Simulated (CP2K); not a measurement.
**Be4O4 ((BeO)4 cube) at PM3**

Aim: the vertical electron affinity of Be4O4 ((BeO)4 cube) at PM3, from 2 runs. 

The calculation is run with CP2K 2026.2.

2 further runs of the same task are left out: 2 set aside as unsound or not needed.

## Step 1: Starting point

Be4O4: 8 atoms, total charge 0, spin state singlet. Geometry: a GFN2-xTB relaxation, a rough one for these elements and not checked as a minimum.

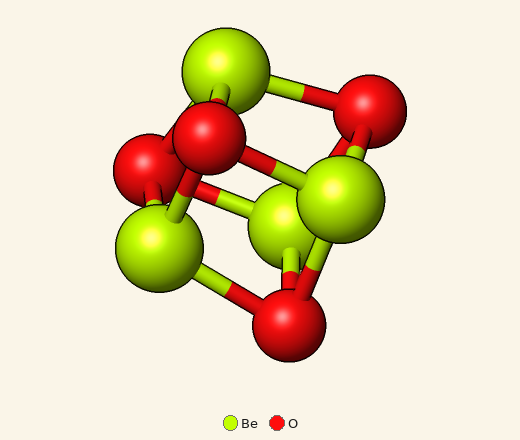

The structure, seen from a chosen angle (beryllium green, oxygen red).

## Step 2: Energy and forces at PM3

File molecule.xyz:

```xyz
8

Be    -0.141170    -0.897850     0.854150
O      1.343440    -0.623980     0.301510
Be     0.774400     0.873470     0.438920
O     -0.574500     0.594270     1.265430
Be    -1.108260     0.514820    -0.249350
O     -0.939150    -1.058380    -0.531820
Be     0.474500    -0.490100    -1.043180
O      0.170730     1.087750    -1.035650
```

File run.inp:

```
&GLOBAL
  PROJECT run
  RUN_TYPE ENERGY_FORCE
  PRINT_LEVEL MEDIUM
&END GLOBAL
&FORCE_EVAL
  METHOD QUICKSTEP
  &DFT
    CHARGE 0
    MULTIPLICITY 1
    &QS
      METHOD PM3
      EPS_DEFAULT 1.0E-10
      &SE
        &COULOMB
          CUTOFF [angstrom] 50
          RC_RANGE [angstrom] 0
        &END COULOMB
        &EXCHANGE
          CUTOFF [angstrom] 50
          RC_RANGE [angstrom] 0
        &END EXCHANGE
      &END SE
    &END QS
    &POISSON
      PERIODIC NONE
      POISSON_SOLVER ANALYTIC
    &END POISSON
    &SCF
      SCF_GUESS ATOMIC
      EPS_SCF 1.0E-07
      MAX_SCF 100
      ADDED_MOS 4
      &DIAGONALIZATION
        ALGORITHM STANDARD
      &END DIAGONALIZATION
      &MIXING
        METHOD DIRECT_P_MIXING
        ALPHA 0.4
      &END MIXING
    &END SCF
    &PRINT
      &MOMENTS
        PERIODIC F
        REFERENCE COM
        MAX_MOMENT 1
      &END MOMENTS
      &MO ON
        ENERGIES T
        OCCUPATION_NUMBERS T
        NDIGITS 6
        &EACH
          QS_SCF 0
        &END EACH
        ADD_LAST NUMERIC
      &END MO
      &HIRSHFELD OFF
      &END HIRSHFELD
    &END PRINT
  &END DFT
  &SUBSYS
    &CELL
      ABC [angstrom] 10.5 10.1 10.3
      PERIODIC NONE
    &END CELL
    &TOPOLOGY
      COORD_FILE_NAME molecule.xyz
      COORD_FILE_FORMAT XYZ
      &CENTER_COORDINATES
      &END CENTER_COORDINATES
    &END TOPOLOGY
  &END SUBSYS
  &PRINT
    &FORCES ON
    &END FORCES
  &END PRINT
&END FORCE_EVAL
```

The run is started by

```console
$ OMP_NUM_THREADS=1 cp2k.psmp run.inp > run.out
```

Output:

```text
CP2K| version string:                                       CP2K version 2026.2
[...]
 GLOBAL| Method name                                                        CP2K
[...]
 GLOBAL| Run type                                                   ENERGY_FORCE
[...]
                             - Atoms:                                          8
[...]
                             - Spherical basis functions:                     32
[...]
 Number of electrons:                                                         32
[...]
     1 P_Mix/Diag. 0.40E+00    0.0     0.40933209       -40.1701424544 -4.02E+01
[...]
    15 DIIS/Diag.  0.15E-07    0.0     0.00000001       -47.8597844370 -2.49E-13
  *** SCF run converged in    15 steps ***
  Core-core repulsion energy [eV]:                           2598.43906891556981
  Core Hamiltonian energy [eV]:                             -2214.57744718702179
  Two-electron integral energy [eV]:                        -3372.38517467316751
  Electronic energy [eV]:                                   -3900.77003452360532
  Total energy [eV]:                                        -1302.33096560803551
  Atomic reference energy [eV]:                              1283.11553271046159
  Heat of formation [kcal/mol]:                              -443.11844455334153
[...]
 SE_DIPOLE| Moment [Debye]          0.00587035      -0.00377109      -0.00632466
 SE_DIPOLE| Derivative [a.u.]       0.00000000       0.00000000       0.00000000
 ENERGY| Total FORCE_EVAL ( QS ) energy [hartree]            -47.859784437028992
 FORCES| Atomic forces [hartree/bohr]
 FORCES|   Atom     x               y               z               |f|
 FORCES|      1 -1.74531804E-03 -1.16991645E-02  1.11241524E-02   1.62377139E-02
 FORCES|      2 -3.72102803E-03  1.80065718E-03 -6.06671093E-04   4.17809355E-03
 FORCES|      3  1.03571829E-02  1.13154866E-02  5.54419790E-03   1.63110271E-02
 FORCES|      4  1.29416561E-03 -1.66275304E-03 -3.55659148E-03   4.13387896E-03
 FORCES|      5 -1.45009427E-02  6.68337635E-03 -3.04901177E-03   1.62555016E-02
 FORCES|      6  2.46972295E-03  2.88024067E-03  1.54559766E-03   4.09685122E-03
 FORCES|      7  6.26770122E-03 -6.55356035E-03 -1.39217422E-02   1.66146965E-02
 FORCES|      8 -4.21483848E-04 -2.76428294E-03  2.92006858E-03   4.04298272E-03
 FORCES| Sum    -5.41233725E-16 -1.22124533E-15 -3.88578059E-16
 FORCES| Total atomic force                                       1.39117468E-15
[...]
```

Run time: 0.22 s. Hardware: 1 thread of Arm Neoverse V2, shared host.

## Step 3: The doublet anion at the same level

molecule.xyz is that of step 2.

File mol.inp:

```
&GLOBAL
    PROJECT mol
    RUN_TYPE ENERGY_FORCE
    PRINT_LEVEL MEDIUM
&END GLOBAL
&FORCE_EVAL
    METHOD QS
    &DFT
        CHARGE -1
        MULTIPLICITY 2
        UKS T
        ! Quickstep
        &QS
            METHOD PM3
            EPS_DEFAULT 1.0E-10
            &SE
                &COULOMB
                    CUTOFF [angstrom] 50
                    RC_RANGE [angstrom] 0
                &END COULOMB
                &EXCHANGE
                    CUTOFF [angstrom] 50
                    RC_RANGE [angstrom] 0
                &END EXCHANGE
            &END SE
        &END QS
        ! isolated system
        &POISSON
            PERIODIC NONE
            POISSON_SOLVER ANALYTIC
        &END POISSON
        ! SCF settings
        &SCF
            SCF_GUESS ATOMIC
            EPS_SCF 1.0E-07
            MAX_SCF 100
            ADDED_MOS 4
            &DIAGONALIZATION
                ALGORITHM STANDARD
            &END DIAGONALIZATION
            &MIXING
                METHOD DIRECT_P_MIXING
                ALPHA 0.4
            &END MIXING
        &END SCF
        &PRINT
            &MOMENTS
                PERIODIC F
                REFERENCE COM
                MAX_MOMENT 1
            &END MOMENTS
            &MO ON
                ENERGIES T
                OCCUPATION_NUMBERS T
                NDIGITS 6
                &EACH
                    QS_SCF 0
                &END EACH
                ADD_LAST NUMERIC
            &END MO
            &HIRSHFELD OFF
            &END HIRSHFELD
        &END PRINT
    &END DFT
    &SUBSYS
        ! box in angstrom
        &CELL
            ABC 10.5 10.1 10.3
            PERIODIC NONE
        &END CELL
        &TOPOLOGY
            COORD_FILE_NAME molecule.xyz
            COORD_FILE_FORMAT XYZ
            &CENTER_COORDINATES
            &END CENTER_COORDINATES
        &END TOPOLOGY
    &END SUBSYS
    ! extra output
    &PRINT
        &FORCES ON
        &END FORCES
    &END PRINT
&END FORCE_EVAL
```

The run is started by

```console
$ OMP_NUM_THREADS=1 cp2k.psmp mol.inp > mol.out
```

Output:

```text
CP2K| version string:                                       CP2K version 2026.2
[...]
 GLOBAL| Method name                                                        CP2K
[...]
 GLOBAL| Run type                                                   ENERGY_FORCE
[...]
                             - Atoms:                                          8
[...]
                             - Spherical basis functions:                     32
[...]
 Number of electrons:                                                         17
[...]
     1 P_Mix/Diag. 0.40E+00    0.0     0.21997652       -40.3342298015 -4.03E+01
[...]
    15 DIIS/Diag.  0.65E-07    0.0     0.00000009       -47.8992854560 -6.10E-12
  *** SCF run converged in    15 steps ***
  Core-core repulsion energy [eV]:                           2598.43906891556981
  Core Hamiltonian energy [eV]:                             -2224.31377039071594
  Two-electron integral energy [eV]:                        -3355.06228304508795
  Electronic energy [eV]:                                   -3901.84491191326060
  Total energy [eV]:                                        -1303.40584299769012
  Atomic reference energy [eV]:                              1283.11553271046159
  Heat of formation [kcal/mol]:                              -467.90570797478944
[...]
 SE_DIPOLE| Moment [Debye]          0.00125630      -0.00098094      -0.00050439
 SE_DIPOLE| Derivative [a.u.]       0.00000000       0.00000000       0.00000000
 ENERGY| Total FORCE_EVAL ( QS ) energy [hartree]            -47.899285455989713
 FORCES| Atomic forces [hartree/bohr]
 FORCES|   Atom     x               y               z               |f|
 FORCES|      1 -5.71498724E-04 -4.11226536E-03  3.93638692E-03   5.72123056E-03
 FORCES|      2  1.03738000E-03 -4.20987136E-04  4.10452021E-04   1.19241699E-03
 FORCES|      3  3.78324583E-03  3.95548408E-03  1.87944722E-03   5.78715173E-03
 FORCES|      4 -7.00000723E-04  4.42619393E-04  9.30241120E-04   1.24549648E-03
 FORCES|      5 -5.16734457E-03  2.35484394E-03 -9.45556338E-04   5.75680612E-03
 FORCES|      6 -8.14839025E-04 -8.74392660E-04 -3.75270047E-04   1.25273811E-03
 FORCES|      7  2.23351244E-03 -2.39186756E-03 -5.05705492E-03   6.02357143E-03
 FORCES|      8  1.99544786E-04  1.04656530E-03 -7.78645975E-04   1.31962366E-03
 FORCES| Sum     4.71844785E-16 -3.33066907E-16  2.22044605E-16
 FORCES| Total atomic force                                       6.18768836E-16
[...]
```

Wall time 0.24 s (1 thread of Arm Neoverse V2, shared host).

## Step 4: Outcome

At PM3:

| quantity | value |
| --- | --- |
| singlet Be4O4: total energy | -47.85978 Eh |
| singlet Be4O4: dipole moment | 0.01 D |
| singlet Be4O4: HOMO energy | -11.28 eV |
| singlet Be4O4: LUMO energy | -0.97 eV |
| singlet Be4O4: HOMO–LUMO gap | 10.31 eV |
| singlet Be4O4: heat of formation at this unrelaxed shape | -443.1 kcal/mol |
| singlet Be4O4: largest force on an atom | 0.854 eV/Å |
| doublet anion: total energy | -47.89929 Eh |
| doublet anion: HOMO energy (highest over α and β) | -1.19 eV |
| doublet anion: LUMO energy (lowest over α and β) | 4.54 eV |
| doublet anion: heat of formation | -467.9 kcal/mol |
| doublet anion: largest force on an atom | 0.310 eV/Å |
| vertical electron affinity (to the doublet anion) | 1.075 eV |

At fixed nuclei the extra electron is bound by 1.07 eV (104 kJ/mol). The largest force (singlet Be4O4) is 0.85 eV/Å: the shape isn't a stationary point for this species at this level. A minimal valence basis can't be trusted even for the sign of an electron affinity.
